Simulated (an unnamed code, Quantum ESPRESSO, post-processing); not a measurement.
# Cl-SiSi-Cl chair, 1 layer in an electric field, part 5 of 6

How does Cl-SiSi-Cl chair, 1 layer respond to a gate-like field without added charge?

Quantum ESPRESSO 7.5; plane-wave DFT, PBEsol, GBRV ultrasoft pseudopotentials; geometry and cross-check by the unnamed code with PAW datasets.

So far. Step 13 (Bands along a path: field 0.4 V/Å): Upper empty bands that drop with the field can be states of the vacuum, held by the sawtooth; they depend on the cell's width. Step 13 (Bands along a path: field 0.4 V/Å): Along this path the valence top lies at Γ and the conduction bottom at Γ.

### Step 14. Valence density

The density shows how far the electrons spill into the vacuum.

Contents of f0.rho.in:

```
&inputpp
  prefix = 'f0'
  outdir = './out'
  filplot = 'f0.rho.dat'
  plot_num = 0
/
```

Launch:

```bash
OMP_NUM_THREADS=1 mpirun -n 4 pp.x -in f0.rho.in > f0.rho.out
```

Numbers of over 12 decimals in the logs are rounded to 6 here.

The log of the run:

```text
[banner, memory and clock lines left out]
Program POST-PROC v.7.5 starts

          URL

     ./out/f0.save/

     IMPORTANT: XC functional enforced from input :
     Exchange-correlation= PBESOL
                           (   1   4  10   8   0   0   0)
     Any further DFT definition will be discarded
     Please, verify this is what you really want

     negative rho (up, down):  2.880E-02 0.000E+00

     Adding external electric field

     Computed dipole along edir(3) :
        Dipole               -0.0000 Ry au,         -0.0001 Debye
        Dipole field         -0.0000 Ry au,

        Potential amp.        0.0000 Ry
        Total length         39.9110 bohr

     Calling punch_plot, plot_num =   0
     Writing data to file  f0.rho.dat
     Message from routine chdens:
     namelist plot not found or invalid, exiting
```

Read from the output:

| Quantity | Value |
| --- | --- |
| electrons by integration | 22.00 e |

The valence density, planar mean oscillates, so the rows of the table below give means over windows of 2 Å about each position, cut where the curve ends. Its maxima inside the range that stand out by 2 % of the span (Å: e/Å³): 8.4: 0.350, 11.0: 0.293, 13.6: 0.350. Its minima: 9.7: 0.130, 12.3: 0.130.

Mean over planes. Table of valence density, planar mean by z; means over each step:

```csv
z (Å),"valence density, planar mean (e/Å³)"
4,1.1e-6
6,0.00127
8,0.205
10,0.202
12,0.202
14,0.205
16,0.00127
18,1.1e-6
```

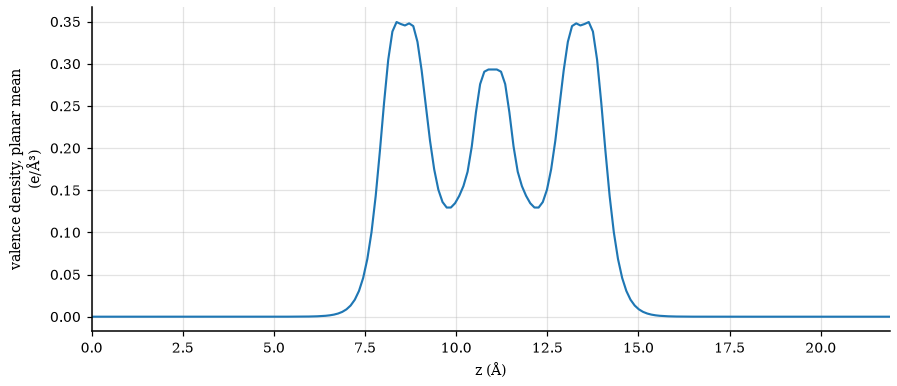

Valence density, planar mean against z.

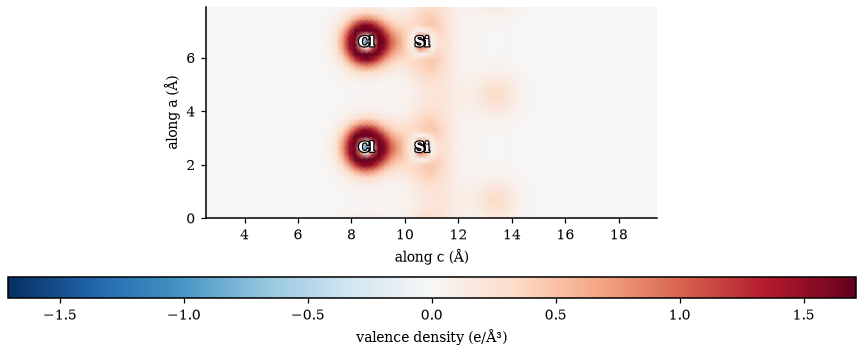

Valence density in the ca plane at fractional y = 0.333, with atoms of Cl and Si within 0.2 Å of it. It is the smooth field of the valence electrons, not physical close to the nuclei. The far vacuum is left out of the map.

The density integrates to 22.000 electrons, as the 22 of the input ask.

### Step 15. Density by pp.x

Contents of f2.rho.in:

```
&inputpp
  prefix = 'f2'
  outdir = './out'
  filplot = 'f2.rho.dat'
  plot_num = 0
/
```

Launch:

```bash
OMP_NUM_THREADS=1 mpirun -n 4 pp.x -in f2.rho.in > f2.rho.out
```

### Step 16. Charge moved by a field of 0.2 V/Å

Read from the output:

| Property | Result |
| --- | --- |
| largest charge moved across a plane | 0.001176 e/Å² |
| dipole step | -1.123 eV |

The planar mean oscillates, so the rows of the table below give means over windows of 2 Å about each position, cut where the curve ends. Its maxima inside the range that stand out by 2 % of the span (Å: e/Å³): 7.8: 7.9e-4, 10.5: 6.2e-4, 12.4: 2.5e-4. Its minima: 9.5: -2.5e-4, 11.5: -6.2e-4, 14.2: -7.9e-4.

Table of planar mean by z; means over each step:

```csv
z (Å),planar mean (e/Å³)
2,1.3e-9
4,2.8e-7
6,5.4e-5
8,4.1e-4
10,1.2e-4
12,-1.2e-4
14,-4.1e-4
16,-5.1e-5
18,-2.1e-7
20,0
```

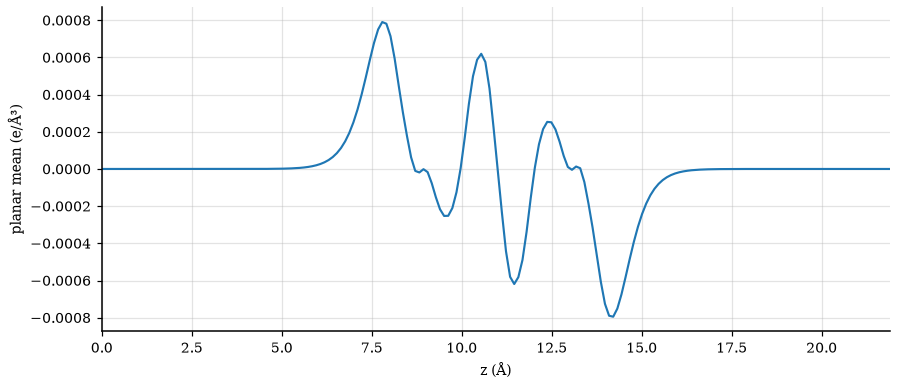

Planar mean against z.

The running integral, electrons below z oscillates, so the rows of the table below give means over windows of 1 Å about each position, cut where the curve ends. Its maxima inside the range that stand out by 2 % of the span (Å: e/Å²): 8.6: 9.3e-4, 10.9: 0.00118, 13.3: 9.3e-4. Its minima: 9.9: 7.8e-4, 11.9: 7.8e-4.

The running integral, electrons below z by z; means over each step:

```csv
z (Å),"running integral, electrons below z (e/Å²)"
4,5.7e-8
5,8.6e-7
6,1.3e-5
7,1.5e-4
8,7.0e-4
9,9.1e-4
10,8.4e-4
11,0.00110
12,8.3e-4
13,9.2e-4
14,6.2e-4
15,1.1e-4
16,8.4e-6
17,4.9e-7
18,2.8e-8
```

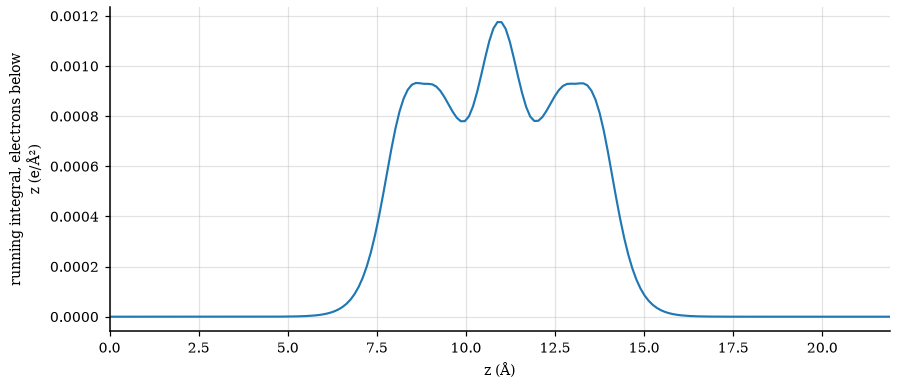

Running integral, electrons below z against z.

### Step 17. Polarisability from the dipole between 0 and 0.1 V/A

Read from the output:

```
change of slope in the vacuum : 0.10000 eV/Å
polarisability a cell         : 6.023 Å³
sheet polarisability 4πα/A    : 5.621 Å
```

Table of change of the potential energy, second field less first by z:

```csv
z (Å),"change of the potential energy, second field less first (eV)"
0,-0.409
2,-0.619
4,-0.419
6,-0.219
8,-0.0541
10,-0.0116
12,0.0117
14,0.0543
16,0.220
18,0.419
20,0.619
```

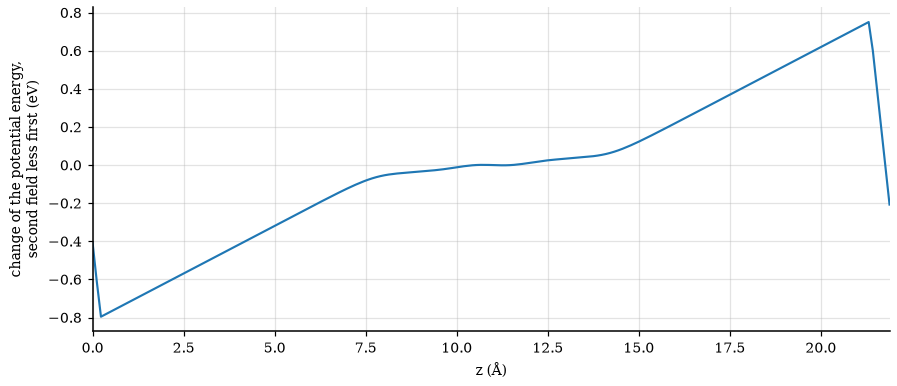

Change of the potential energy, second field less first, plotted against z.

### Step 18. Dipole against field

Dipole along the normal, dipole moment against applied field:

```csv
applied field (V/Å),"dipole along the normal, dipole moment (e·Å)"
0.000,-2.1e-5
0.100,0.0418
0.200,0.0836
0.400,0.167
```

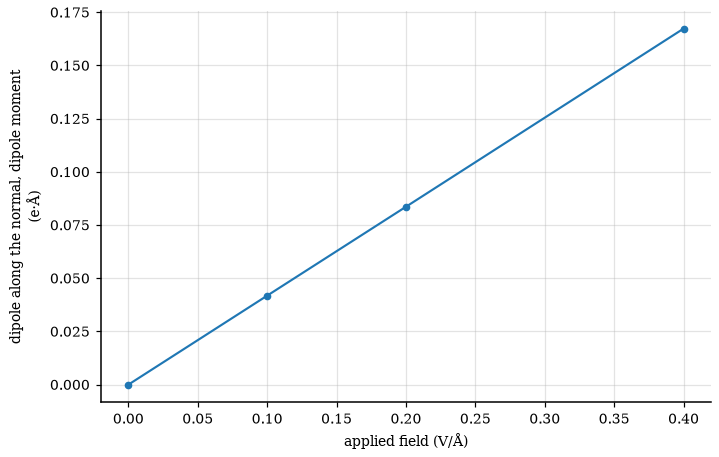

Dipole along the normal, dipole moment, plotted against applied field.

### Step 19. The same in the unnamed code: field 0.1 V/Å

A second code with its own PAW datasets, on the same atoms.

Level of this step: plane-wave DFT, PBE, unnamed-code PAW (unnamed code).

Contents of input.yaml:

```yaml
crystal:
  lattice:
    - [3.9431977714, 0.0, 0.0]
    - [-1.9715988857, 3.4149094422, 0.0]
    - [0.0, 0.0, 22.0]
  atoms:
    - { symbol: Cl, position: [0.6666666667, 0.3333333333, 0.3890134546] }
    - { symbol: Si, position: [0.6666666667, 0.3333333333, 0.4835686089] }
    - { symbol: Si, position: [0.3333333333, 0.6666666667, 0.516431393] }
    - { symbol: Cl, position: [0.3333333333, 0.6666666667, 0.6109865436] }
kpoints:
  mp_grid: { grid: [12, 12, 1] }
hamiltonian:
  xc: pbe
scf:
  occupations: { method: fermi_dirac, width: 0.054 }
  convergence: { dr2_threshold: 1.0e-09 }
efield:
  axis: 3
  dipole_correction: true
  ramp_position: 0.97
  ramp_width: 0.04
  amplitude: 0.1
output:
  write_potential: true
  write_density: true
  volumetric_format: npy
```

Launch:

```bash
dft run input.yaml --threads 4 --pin off --max-ram 8192MiB --backend cpu --events-out ev --progress --plain --runs-dir out
```

The log of the run:

```text
[...]
Crystal: 4 atoms, lattice volume = 296.245 Å³
Basis set: ecut = 420 eV, 5869 PW (Γ)
Bands: 15, of which v1, the nominal top of the filled ones, is band 11 counted from 1 (10 counted from 0)
Symmetry: 6 space group operations
k-points: 19 of 144 (time reversal used)
[...]
SCF iter   1: F=—  HF=-3433.589397 eV  |F-HF|=—  |Δ(HF+E_count)|=         —  Δρ=2.19e-2  dr2=1.27e0  ethr=3.10e-3  p=0.048 e·Å  D=2.90e-2 V/Å  ΔV_dip=-0.64 eV  dr2_dipole=2.29e-4  V_vac-E_F(+/−)=6.62/5.25 eV  ⟨swp⟩=8.6  Hψ=2287  notcnv=0
[...]
SCF iter  11: F=-3433.319768 eV  HF=-3433.319768 eV  |F-HF|=1.93e-10  |Δ(HF+E_count)|=   3.21e-9  Δρ=2.41e-7  dr2=1.19e-10  ethr=4.55e-12  p=0.042 e·Å  D=2.55e-2 V/Å  ΔV_dip=-0.56 eV  dr2_dipole=5.44e-13  V_vac-E_F(+/−)=5.89/4.43 eV  ⟨swp⟩=5.2  Hψ=1082  notcnv=0
SCF 1 converged in 11 iterations: F = -3433.319768 eV  dr2 = 1.19e-10
[...]
WARN: The output density's exchange-correlation potential varies sharply where the density is thin. Do not read a vacuum level from v_tot or v_xc, or from such a field of the output density. On a cell that repeats whose density bears no net charge and no dipole along the vacuum's axis use v_es (v_loc + v_h of the components); under efield.dipole_correction with no amplitude use v_es + v_field, which holds any externa [...]
SCF converged after 11 iterations
Free energy (F): -3433.319768 eV
[...]
Internal energy: -3433.319768 eV  (E = F + TS)
E sigma→0 (E₀):  -3433.319768 eV
Entropy (-TS):   -0.000000 eV (-0.000 meV/atom)
Fermi energy:    -2.134739 eV
Dipole field:    D = 0.025481 V/Å  (p = 0.041716 e·Å, saw-weighted, corrected)
Work function:   not extracted (applied field tilts the vacuum); planar V_es + V_field profile in the machine report
[...]
--- Band table (eV; the first three rows and the last of 19) ---
  k-point 0: bands = [... 7 lower, -5.1916, -5.1916, -2.8006, -2.8006, -1.5261, 0.3615, 0.7011, 0.7011]
  k-point 1: bands = [... 7 lower, -5.2626, -5.2067, -3.2828, -2.9023, -1.2064, 0.4435, 0.8474, 0.9641]
  k-point 2: bands = [... 7 lower, -5.4418, -5.2505, -4.0406, -3.1285, -0.8519, 0.2122, 1.6502, 1.7416]
  k-point 18: bands = [... 7 lower, -6.0601, -5.4992, -5.4504, -4.7102, 1.2005, 1.2169, 2.2140, 3.3907]
```

Wall time 3.6 s (4 threads); peak memory 0.52 GiB.

This step gave:

```
free energy             : -3433.3198 eV
Fermi energy            : -2.135 eV
gap by band count       : 1.274 eV
dipole along the normal : 0.04172 e·Å
```

At 0.1 V/Å the unnamed code's dipole is 0.0417 e Å against 0.0418 from pw.x, under another functional.

### Step 20. Cross-check with the unnamed code: field -0.1 V/Å

input.yaml is the input of step 19 with these lines changed:

```diff
@@ -22,3 +22,3 @@
   ramp_width: 0.04
-  amplitude: 0.1
+  amplitude: -0.1
 output:
```

The log of the run:

```text
[...]
Crystal: 4 atoms, lattice volume = 296.245 Å³
Basis set: ecut = 420 eV, 5869 PW (Γ)
Bands: 15, of which v1, the nominal top of the filled ones, is band 11 counted from 1 (10 counted from 0)
Symmetry: 6 space group operations
k-points: 19 of 144 (time reversal used)
[...]
--- Band table (eV; the first three rows and the last of 19) ---
  k-point 0: bands = [... 7 lower, -5.2244, -5.2244, -2.8333, -2.8333, -1.5589, 0.3287, 0.6683, 0.6683]
  k-point 1: bands = [... 7 lower, -5.2954, -5.2395, -3.3156, -2.9351, -1.2392, 0.4107, 0.8146, 0.9313]
  k-point 2: bands = [... 7 lower, -5.4746, -5.2833, -4.0734, -3.1613, -0.8846, 0.1794, 1.6174, 1.7088]
  k-point 18: bands = [... 7 lower, -6.0929, -5.5319, -5.4832, -4.7430, 1.1678, 1.1841, 2.1812, 3.3579]
[key lines of the parts left out:]
SCF converged after 11 iterations
Free energy (F): -3433.319768 eV
Fermi energy:    -2.167528 eV
Dipole field:    D = -0.025481 V/Å  (p = -0.041716 e·Å, saw-weighted, corrected)
```

It took 2.5 s on 4 threads; peak memory 0.54 GiB.

Read from the output:

```
Fermi energy            : -2.168 eV
dipole along the normal : -0.04172 e·Å
```

### Step 21. Dipole against field, the unnamed code

The dipole along the normal, dipole moment by applied field:

```csv
applied field (V/Å),"dipole along the normal, dipole moment (e·Å)"
-0.1000,-0.0417
0.0000,6.7e-5
0.1000,0.0417
```

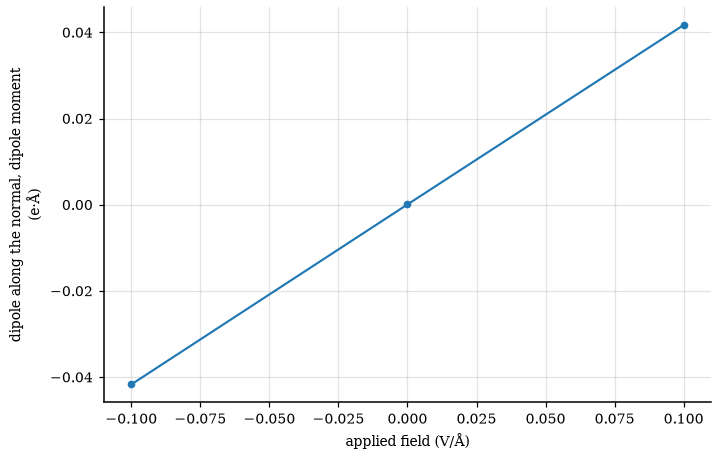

Dipole along the normal, dipole moment against applied field.

(Part 5 of 6 ends here.)

[Logs are printed without paths, hosts, clocks, repeated set-up lines and the standing remarks that a program may print on its own settings, such as how far it seeks lower states.]

[Hosts, paths, dates, database ids (printed as entryN), source tags and the programs' standing remarks are cut or masked in the printed files.]

[Maps of the electrostatic potential energy from the unnamed code leave out the sawtooth potential of an applied field or a dipole correction, so their vacuum need not be flat; planar profiles and work functions include it.]
